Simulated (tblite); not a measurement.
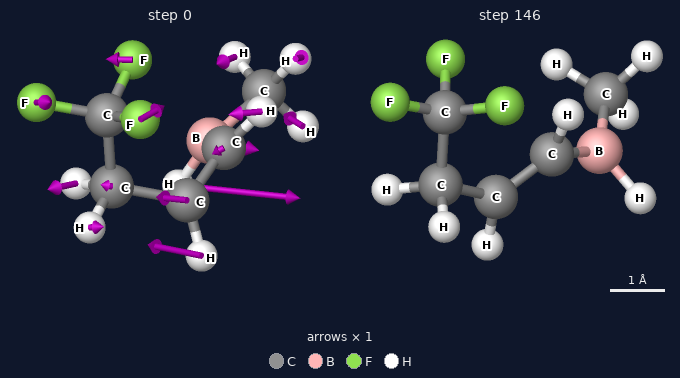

The structure of C5H8BF3 (charge +1, multiplicity 2) before (left) and after (right) a relaxation, at one scale. The purple arrows give the displacements, at their true length.

A ball-and-stick model, seen from a free direction.

These are results of tblite, GFN2-xTB geometry optimisation, gas phase, not measurements. 

### Summarise the run.

The energy falls by 199.7 kJ/mol in 146 geometry steps. An H atom moves most after the best rigid fit: 2.43 Å. By element the largest moves are H 2.43 Å, B 0.98 Å, C 0.84 Å, F 0.69 Å. Among the contacts that change: C–C 1.466 → 1.351 Å, B–C 1.613 → 1.538 Å, C–F 1.372 → 1.323 Å, C–H 1.132 → 1.095 Å. Among the angles between lasting bonds that change: C–B–C 116.8° → 131.4°, C–C–C 117.3° → 126.7°, B–C–H 107.6° → 115.6°. Among other motions, groups turn about B–C by about 100°, B–C by about 75°. Cost: 0.61 s on 1 thread of AMD EPYC 9R45 96-Core Processor, on a shared host.
